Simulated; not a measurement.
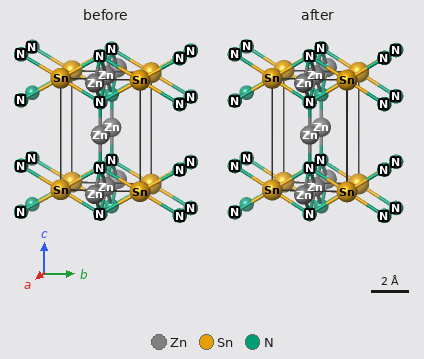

The structure of crystalline Zn2SnN2 (a generated structure, set up in Pmmm) before (left) and after (right) a relaxation, at one scale.

A ball-and-stick model of the cell of the calculation, seen slightly off an axis.

The calculation used an electronic-structure code, DFT PBE, scalar-relativistic, plane waves, PAW. (plane-wave cutoff 420 eV; k-point mesh 12 × 8 × 6; occupations gaussian; smearing width 0.1 eV; no spin polarisation; cell and atoms relaxed; force threshold 0.01 eV/Å; at most 80 steps)

### Summarise the run.

The largest moves relative to the cell, 0.005 Å, are those of N atoms. Zn and Sn stay in place. The volume changes by −1.5 %, with a 3.354 → 3.498 Å (+4.3 %), b 4.476 → 4.219 Å (−5.7 %), c 6.230 → 6.245 Å (+0.2 %). Among the contacts that change: N–Sn 2.581 → 2.474 Å, N–Zn 2.113 → 2.175 Å. Bond angles that change, for instance: N–Sn–N 120.3° → 117.0°, Sn–N–Sn 120.3° → 117.0°, N–Sn–N 59.7° → 63.0°. The space group stays Pmmm (No. 47). Over 6 accepted moves (9 points after the start) the energy falls by 1.9 meV per atom. Largest force component: 0.0053 eV/Å at the start, 0.0095 eV/Å at the end. Pressure: −0.21 GPa at the start and −0.01 GPa at the end. The line search rejected the trial step at point 5 of the run. At 2 points the geometry stayed and the basis and grid were re-selected for the new cell (energy shift of 0.2 meV per atom at most each time).

Time and hardware: the PBE cell relaxation behind this (5 atoms in its input) took 6.5 min (wall time) on one thread of Intel Xeon at 2.5 GHz (Skylake/Cascade Lake), with a peak memory of 0.61 GiB. The command was `dft run input.yaml --threads 1 --pin off --max-ram 2560MiB --backend cpu --events-out ev --progress --plain --runs-dir out`. The host was shared, and the program was a development build.
